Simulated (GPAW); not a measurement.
**Settings that the conductance of a Co chain with one bond drawn out by 1.4 Å needs**

Wanted: a convergence study of zero-bias transport through a Co chain with one bond drawn out by 1.4 Å, with run times.

Calculated with GPAW 26.7.0; GPAW LCAO, PAW setups; Landauer transmission from Green's functions with principal layers (ASE), zero bias.

**1. Set-up**

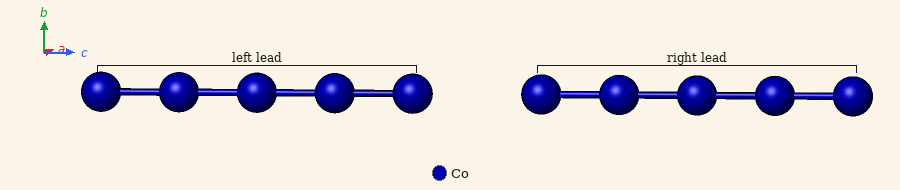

Start, viewed from the side, with the c axis across the page; cobalt blue.

The cell holds 10 atoms: 10 Co. Cell: a = 9.000 Å, b = 9.000 Å, c = 22.900 Å, α = 90.0°, β = 90.0°, γ = 90.0°. Regions: left lead, 5 atoms (5 Co); right lead, 5 atoms (5 Co). Vacuum lies along a and b. The structure is stacked along c, and the current runs across the ab planes.

**2. Base settings**

All settings start at ordinary values; they are then varied in turn, with meshes following the cell where its length changes.

Input file run.py:

```python
import json
import numpy as np
from ase import Atoms
from ase.transport.calculators import TransportCalculator
from gpaw import GPAW, FermiDirac
from gpaw.lcao.tools import get_lcao_hamiltonian
from scipy.linalg import eigh

# The junction with lead layers at both ends, along the third cell vector
device = Atoms(
    ['Co', 'Co', 'Co', 'Co', 'Co', 'Co', 'Co', 'Co', 'Co', 'Co'],
    positions=[
        [4.50000, 4.50000, 1.07500],
        [4.50000, 4.50000, 3.22500],
        [4.50000, 4.50000, 5.37500],
        [4.50000, 4.50000, 7.52500],
        [4.50000, 4.50000, 9.67500],
        [4.50000, 4.50000, 13.22500],
        [4.50000, 4.50000, 15.37500],
        [4.50000, 4.50000, 17.52500],
        [4.50000, 4.50000, 19.67500],
        [4.50000, 4.50000, 21.82500]],
    cell=[[9.0, 0.0, 0.0], [0.0, 9.0, 0.0], [0.0, 0.0, 22.9]],
    pbc=True,
    magmoms=[2.0, 2.0, 2.0, 2.0, 2.0, 2.0, 2.0, 2.0, 2.0, 2.0])

# One principal layer of the lead: the first 3 atoms of the device
lead = Atoms(
    ['Co', 'Co', 'Co'],
    positions=[
        [4.50000, 4.50000, 1.07500],
        [4.50000, 4.50000, 3.22500],
        [4.50000, 4.50000, 5.37500]],
    cell=[[9.0, 0.0, 0.0], [0.0, 9.0, 0.0], [0.0, 0.0, 6.45]],
    pbc=True,
    magmoms=[2.0, 2.0, 2.0])

settings = dict(mode='lcao', basis='szp(dzp)', xc='LDA', h=0.18,
                occupations=FermiDirac(0.1), maxiter=250,
                mixer=dict(beta=0.05, nmaxold=8, weight=100.0),
                convergence=dict(density=0.0001))
energies = np.arange(-2, 2 + 1e-9, 0.05)
eta = 0.0001
n1, n2 = 1, 1
# k and -k transmit alike, so half of the mesh across the current serves
mesh = [(i, j) for i in range(n1) for j in range(n2) if (i, j) <= (-i % n1, -j % n2)]
weights = np.array([1 if (i, j) == (-i % n1, -j % n2) else 2 for i, j in mesh]) / (n1 * n2)

# [... helper functions left out ...]
fermi_lead = ground_state(lead, (1, 1, 18), 'lead.txt')
fermi_device = ground_state(device, (1, 1, 4), 'device.txt')
# [... loop over the mesh left out, but for ...]
        # Shift the lead onto the potential of the device's first layer
        shift = ((H[:, 0, 0] - H0[:, 0, 0]) / S0[0, 0]).real.mean()
# [...]
kT = 8.617333e-5 * 300
bias = [0.1, 0.2, 0.5, 1.0, 1.5, 2.0]
# [... integrals and printing left out ...]
```

On the command line:

```sh
OMP_NUM_THREADS=1 OPENBLAS_NUM_THREADS=1 python run.py
```

The program printed:

```text
basis functions: device 90, principal layer 27
Fermi level: lead -0.6776 eV, device -0.8117 eV; lead shifted by 0.0152 eV
largest coupling past the next layer 3.42e-05 eV, largest misfit of the first layer 0.077 eV
  E-E_F (eV)   T up        T down      [channel counts left out]
    -2.000    5.7327e-01  5.5489e-01
    -1.950    5.7107e-01  5.6143e-01
    -1.900    5.7045e-01  5.6789e-01
    -1.850    5.7190e-01  5.7432e-01
    -1.800    5.7205e-01  5.8090e-01
    -1.750    5.8022e-01  5.8864e-01
    -1.700    5.8747e-01  5.9927e-01
    -1.650    5.9606e-01  6.0292e-01
    -1.600    6.0535e-01  6.0641e-01
    -1.550    6.1515e-01  6.0974e-01
    -1.500    6.2435e-01  6.1281e-01
    -1.450    6.3181e-01  6.1552e-01
    -1.400    6.3602e-01  6.1794e-01
    -1.350    6.3517e-01  6.2013e-01
    -1.300    6.2750e-01  6.2216e-01
    -1.250    6.1196e-01  6.2404e-01
[...]
1.650    4.3162e-01  3.2310e-01
     1.700    4.2979e-01  3.3067e-01
     1.750    4.2790e-01  3.3779e-01
     1.800    4.2598e-01  3.4436e-01
     1.850    4.2401e-01  3.5040e-01
     1.900    4.2200e-01  3.5592e-01
     1.950    4.1995e-01  3.6097e-01
     2.000    4.1786e-01  3.6556e-01
conductance at 300 K: 0.49387 G0 a cell; thermopower 0.5455 uV/K
current from the zero-bias T(E) at 0.1 V: 3.8262 uA
current from the zero-bias T(E) at 0.2 V: 7.6505 uA
current from the zero-bias T(E) at 0.5 V: 19.085 uA
current from the zero-bias T(E) at 1.0 V: 37.729 uA
current from the zero-bias T(E) at 1.5 V: 54.861 uA
current from the zero-bias T(E) at 2.0 V: 70.654 uA
```

It took 67 s on 1 thread of Arm Neoverse V2, shared host; peak memory 1.3 GiB.

Numbers from this step:

```
conductance                                    : 0.4939 G₀
largest coupling past the next principal layer : 3.42e-5 eV
largest misfit of the first principal layer    : 0.07659 eV
shift that aligns the lead                     : 0.01523 eV
basis functions of the junction                : 90
basis functions of a principal layer           : 27
transmission at the Fermi level, spin up       : 0.4458
transmission at the Fermi level, spin down     : 0.5422
```

Each spin. The transmission, zone mean by energy, zero at the Fermi level:

| energy (eV) | T, spin up | T, spin down |
| --- | --- | --- |
| -2.0000 | 0.573 | 0.555 |
| -1.7500 | 0.580 | 0.589 |
| -1.5000 | 0.624 | 0.613 |
| -1.4000 | 0.636 | 0.618 |
| -1.2500 | 0.612 | 0.624 |
| -1.0000 | 0.453 | 0.637 |
| -0.7500 | 0.402 | 0.623 |
| -0.5000 | 0.422 | 0.599 |
| -0.2500 | 0.436 | 0.568 |
| 0.0000 | 0.446 | 0.542 |
| 0.2500 | 0.451 | 0.505 |
| 0.5000 | 0.454 | 0.400 |
| 0.5500 | 0.454 | 0.365 |
| 0.7500 | 0.453 | 0.137 |
| 1.0000 | 0.450 | 0.175 |
| 1.2500 | 0.444 | 0.242 |
| 1.5000 | 0.437 | 0.298 |
| 1.7500 | 0.428 | 0.338 |
| 2.0000 | 0.418 | 0.366 |

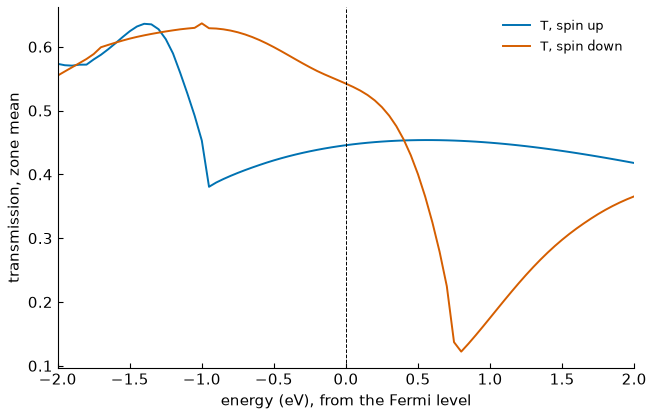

Transmission, zone mean against energy.

Not self-consistent under bias; the bias window is split evenly. Table of current through one cell, from the zero-bias transmission by bias:

| bias (V) | current through one cell, from the zero-bias transmission (μA) |
| --- | --- |
| 0.100 | 3.83 |
| 0.200 | 7.65 |
| 0.500 | 19.1 |
| 1.000 | 37.7 |
| 1.500 | 54.9 |
| 2.000 | 70.7 |

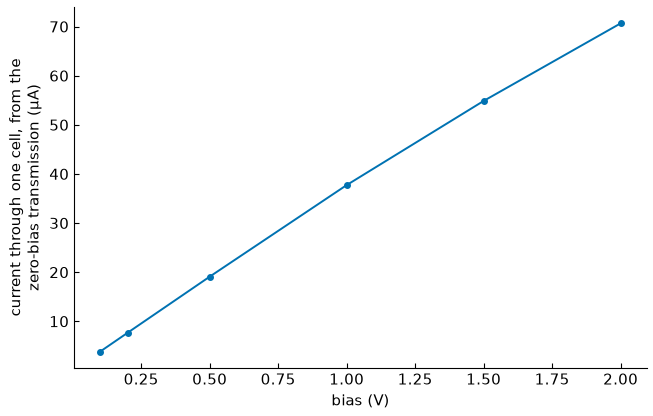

Current through one cell, from the zero-bias transmission, plotted against bias.

Site moment by atom:

| atom | site moment (μB) |
| --- | --- |
| Co1 | 2.27 |
| Co2 | 2.28 |
| Co3 | 2.26 |
| Co4 | 2.26 |
| Co5 | 2.37 |
| Co6 | 2.37 |
| Co7 | 2.26 |
| Co8 | 2.26 |
| Co9 | 2.28 |
| Co10 | 2.27 |

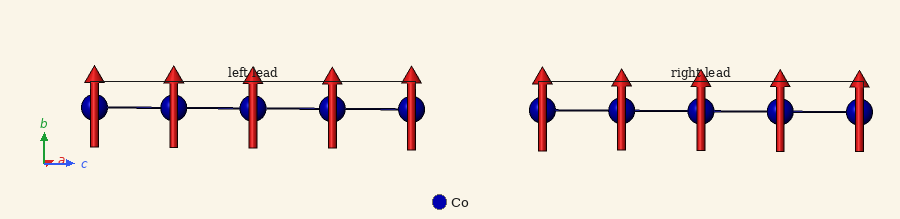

Site moment as arrows, the longest 2.37 μB. Up and down stand for the sign. Arrows give size and sign along the axis of quantisation, drawn up and down the page.

Couplings past the next layer reach 3.4e-5 eV, small enough to drop; the matrix elements of the cell's first layer differ from the bulk lead's by up to 0.077 eV. That layer keeps its own values in the calculation, and only beyond it is the lead taken as perfect. The Fermi levels of lead and junction count from different zeros of potential, one for each periodic cell; with both set to zero, the small remaining shift is what aligns them. By hand: G = 0.4939 × 77.48 μS = 38.3 μS, a resistance of 26.1 kΩ; at 0.1 V a linear junction would pass 3.83 μA, and the integral over the bias window gives 3.83 μA.

**3. Lead periods between scatterer and principal layer, 6 atoms: buffer = 0**

Lead periods next to the scatterer let its potential die away before the semi-infinite lead is joined.

System of this step: Co chain with one bond drawn out by 1.4 Å. The cell holds 6 atoms: 6 Co. Its edges and angles: a = 9.000 Å, b = 9.000 Å, c = 14.300 Å, α = 90.0°, β = 90.0°, γ = 90.0°. Regions: left lead, 3 atoms (3 Co); right lead, 3 atoms (3 Co). Vacuum lies along a and b. The structure is stacked along c, and the current runs across the ab planes.

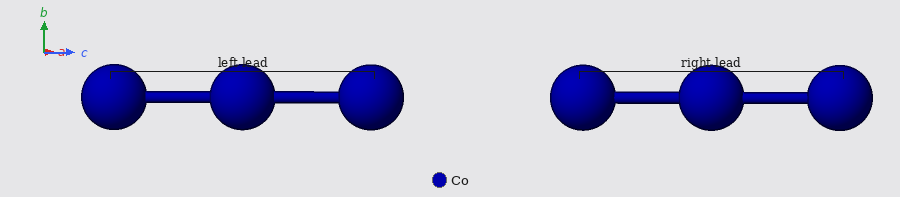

The cell of this step (cobalt blue).

run.py: that of step 2 with these lines changed.

```diff
@@ -10,3 +10,3 @@
 device = Atoms(
-    ['Co', 'Co', 'Co', 'Co', 'Co', 'Co', 'Co', 'Co', 'Co', 'Co'],
+    ['Co', 'Co', 'Co', 'Co', 'Co', 'Co'],
     positions=[
@@ -15,12 +15,8 @@
         [4.50000, 4.50000, 5.37500],
-        [4.50000, 4.50000, 7.52500],
-        [4.50000, 4.50000, 9.67500],
-        [4.50000, 4.50000, 13.22500],
-        [4.50000, 4.50000, 15.37500],
-        [4.50000, 4.50000, 17.52500],
-        [4.50000, 4.50000, 19.67500],
-        [4.50000, 4.50000, 21.82500]],
-    cell=[[9.0, 0.0, 0.0], [0.0, 9.0, 0.0], [0.0, 0.0, 22.9]],
+        [4.50000, 4.50000, 8.92500],
+        [4.50000, 4.50000, 11.07500],
+        [4.50000, 4.50000, 13.22500]],
+    cell=[[9.0, 0.0, 0.0], [0.0, 9.0, 0.0], [0.0, 0.0, 14.3]],
     pbc=True,
-    magmoms=[2.0, 2.0, 2.0, 2.0, 2.0, 2.0, 2.0, 2.0, 2.0, 2.0])
+    magmoms=[2.0, 2.0, 2.0, 2.0, 2.0, 2.0])
 
@@ -50,3 +46,3 @@
 fermi_lead = ground_state(lead, (1, 1, 18), 'lead.txt')
-fermi_device = ground_state(device, (1, 1, 4), 'device.txt')
+fermi_device = ground_state(device, (1, 1, 5), 'device.txt')
 # [... loop over the mesh left out, but for ...]
```

The program printed:

```text
basis functions: device 54, principal layer 27
Fermi level: lead -0.6776 eV, device -0.9224 eV; lead shifted by 0.0386 eV
largest coupling past the next layer 3.42e-05 eV, largest misfit of the first layer 0.989 eV
  E-E_F (eV)   T up        T down      [channel counts left out]
    -2.000    5.8458e-01  5.5188e-01
    -1.950    5.8768e-01  5.5893e-01
    -1.900    5.9091e-01  5.6586e-01
    -1.850    5.9416e-01  5.7274e-01
    -1.800    5.9742e-01  5.7972e-01
    -1.750    5.9986e-01  5.8735e-01
    -1.700    6.0215e-01  6.0185e-01
    -1.650    6.0352e-01  6.0403e-01
    -1.600    6.0387e-01  6.0671e-01
    -1.550    6.0204e-01  6.0965e-01
    -1.500    5.9836e-01  6.1285e-01
    -1.450    5.9212e-01  6.1558e-01
    -1.400    5.8303e-01  6.1795e-01
    -1.350    5.7102e-01  6.1992e-01
    -1.300    5.5634e-01  6.2149e-01
    -1.250    5.3959e-01  6.2263e-01
[...]
1.650    4.3219e-01  3.2702e-01
     1.700    4.3057e-01  3.3399e-01
     1.750    4.2890e-01  3.4060e-01
     1.800    4.2720e-01  3.4671e-01
     1.850    4.2546e-01  3.5234e-01
     1.900    4.2369e-01  3.5751e-01
     1.950    4.2188e-01  3.6225e-01
     2.000    4.2004e-01  3.6659e-01
conductance at 300 K: 0.49871 G0 a cell; thermopower 1.64 uV/K
current from the zero-bias T(E) at 0.1 V: 3.8628 uA
current from the zero-bias T(E) at 0.2 V: 7.7184 uA
current from the zero-bias T(E) at 0.5 V: 19.178 uA
current from the zero-bias T(E) at 1.0 V: 37.582 uA
current from the zero-bias T(E) at 1.5 V: 54.7 uA
current from the zero-bias T(E) at 2.0 V: 70.822 uA
```

It took 32 s on 1 thread; peak memory 0.93 GiB.

This step gave:

| Quantity | Value |
| --- | --- |
| conductance | 0.4987 G₀ |
| largest misfit of the first principal layer | 0.9887 eV |
| shift that aligns the lead | 0.03863 eV |
| basis functions of the junction | 54 |
| transmission at the Fermi level, spin up | 0.4514 |
| transmission at the Fermi level, spin down | 0.5471 |
| site moments | 2.287, 2.273, 2.386, 2.386, 2.273, 2.287 μB |

Each spin. Table of transmission, zone mean by energy, zero at the Fermi level:

| energy (eV) | T, spin up | T, spin down |
| --- | --- | --- |
| -2.0000 | 0.585 | 0.552 |
| -1.7500 | 0.600 | 0.587 |
| -1.6000 | 0.604 | 0.607 |
| -1.5000 | 0.598 | 0.613 |
| -1.2500 | 0.540 | 0.623 |
| -1.1500 | 0.503 | 0.624 |
| -1.0000 | 0.453 | 0.623 |
| -0.7500 | 0.422 | 0.617 |
| -0.5000 | 0.436 | 0.608 |
| -0.2500 | 0.445 | 0.589 |
| 0.0000 | 0.451 | 0.547 |
| 0.2500 | 0.454 | 0.465 |
| 0.4000 | 0.455 | 0.395 |
| 0.5000 | 0.455 | 0.343 |
| 0.7500 | 0.453 | 0.194 |
| 1.0000 | 0.449 | 0.188 |
| 1.2500 | 0.444 | 0.252 |
| 1.5000 | 0.437 | 0.303 |
| 1.7500 | 0.429 | 0.341 |
| 2.0000 | 0.420 | 0.367 |

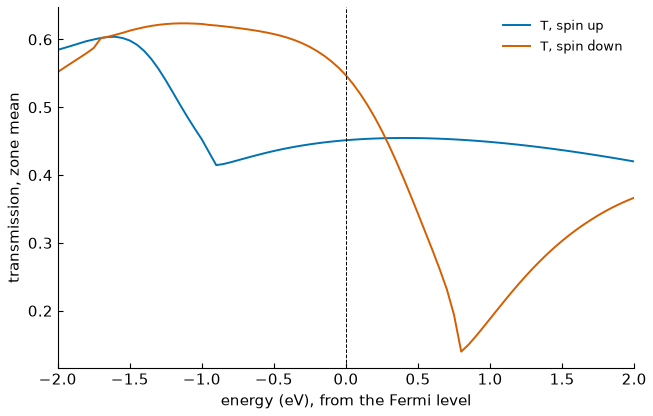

Transmission, zone mean, plotted against energy.

Not self-consistent under bias; the bias window is split evenly. The current through one cell, from the zero-bias transmission by bias:

| bias (V) | current through one cell, from the zero-bias transmission (μA) |
| --- | --- |
| 0.100 | 3.86 |
| 0.200 | 7.72 |
| 0.500 | 19.2 |
| 1.000 | 37.6 |
| 1.500 | 54.7 |
| 2.000 | 70.8 |

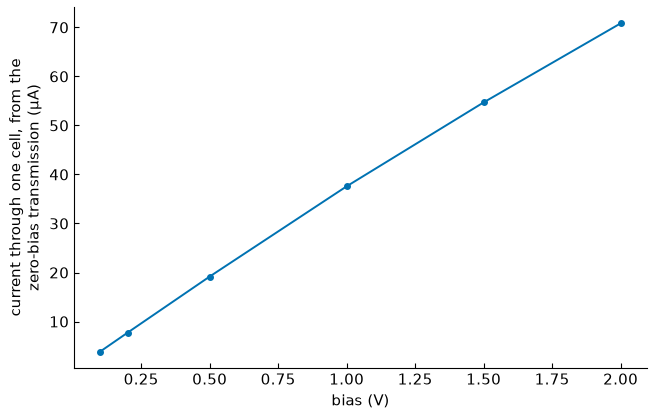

Current through one cell, from the zero-bias transmission, plotted against bias.

Site moment by atom:

| atom | site moment (μB) |
| --- | --- |
| Co1 | 2.29 |
| Co2 | 2.27 |
| Co3 | 2.39 |
| Co4 | 2.39 |
| Co5 | 2.27 |
| Co6 | 2.29 |

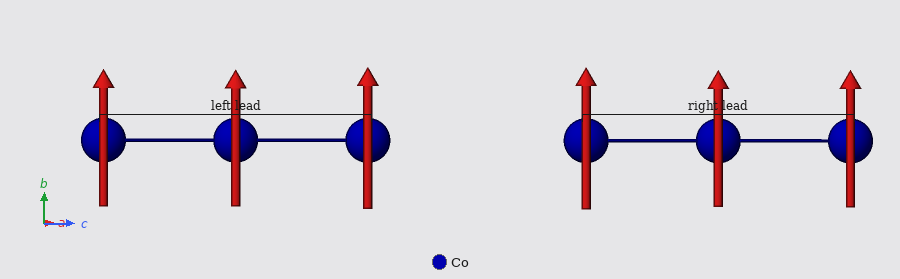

Site moment as arrows, the longest 2.39 μB. Up and down stand for the sign. Arrows give size and sign along the axis of quantisation, drawn up and down the page.

The conductance, 0.499 G₀, lies 1.0 % above that of the base run. Couplings past the next layer reach 3.4e-5 eV, small enough to drop; the matrix elements of the cell's first layer differ from the bulk lead's by up to 0.99 eV. That layer keeps its own values in the calculation, and only beyond it is the lead taken as perfect.

(Part 1 of 6 ends here.)

[Logs are printed without paths, hosts, clocks, repeated set-up lines and the standing remarks that a program may print on its own settings, such as how far it seeks lower states.]

[Hosts, paths, dates, database ids (printed as entryN), source tags and the programs' standing remarks are cut or masked in the printed files.]
